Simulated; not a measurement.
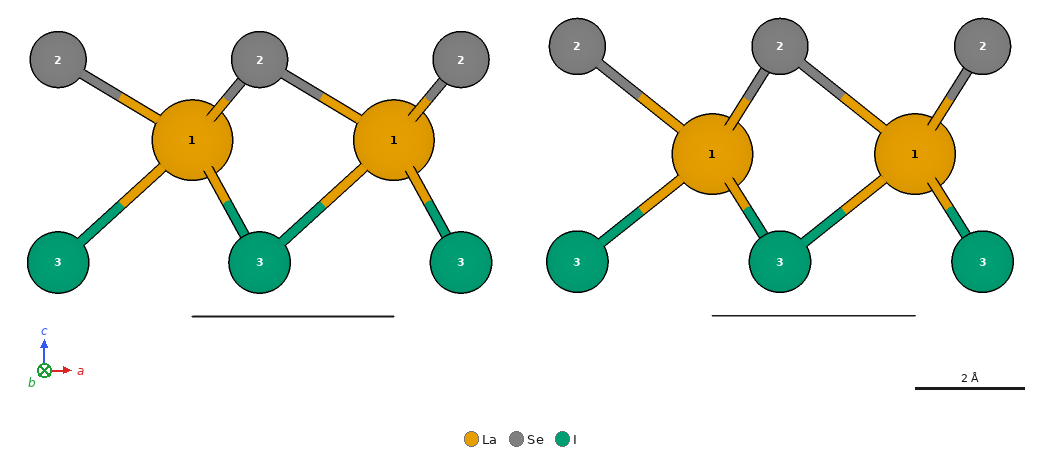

Two geometries of a slab of composition LaSeI (coarse preliminary run), drawn at one scale. One is the start of a relaxation, the other its converged end. Style: ball-and-stick. Shown: the 1 × 2 repeat of the cell, outlined in the plane, without the vacuum, along the b axis.

These are results of DFT PBE+D3(BJ), scalar-relativistic, plane waves, PAW, not measurements. Set-up: plane-wave cutoff 420 eV; k-point mesh 6 × 6 × 1; occupations gaussian; smearing width 0.1 eV; no spin polarisation; cell and atoms relaxed; force threshold 0.05 eV/Å; at most 80 steps.

**Which geometry has the lower energy?**

The left one is the relaxed one. The energy falls by 0.844 eV per cell of the calculation in 4 accepted moves (5 points after the start). The largest force component goes from 3.6 to 0.006 eV/Å. At 1 point the geometry stayed and the basis and grid were re-selected for the new cell (energy shift of 0.1 meV per cell of the calculation at most each time). The largest move relative to the cell and the layer's centre is that of La1, 0.26 Å along the normal (+c). Largest moves by element: La 0.26 Å, Se 0.24 Å, I 0.02 Å. In the plane the drawn cell goes a 4.331 → 4.306 Å (−0.6 %), b 8.662 → 8.612 Å (−0.6 %). Some distances before and after: La1–Se2 3.197 → 2.899 Å, La1–I3 3.197 → 3.363 Å. Bond angles that change, for instance: Se2–La1–Se2 85.3° → 95.9°, La1–Se2–La1 85.3° → 95.9°, I3–La1–I3 85.3° → 79.6°. Cost: 54 s on 2 threads of AMD EPYC 7R43 64-Core Processor (Zen 3), with other jobs on the host, peak memory 0.75 GiB.
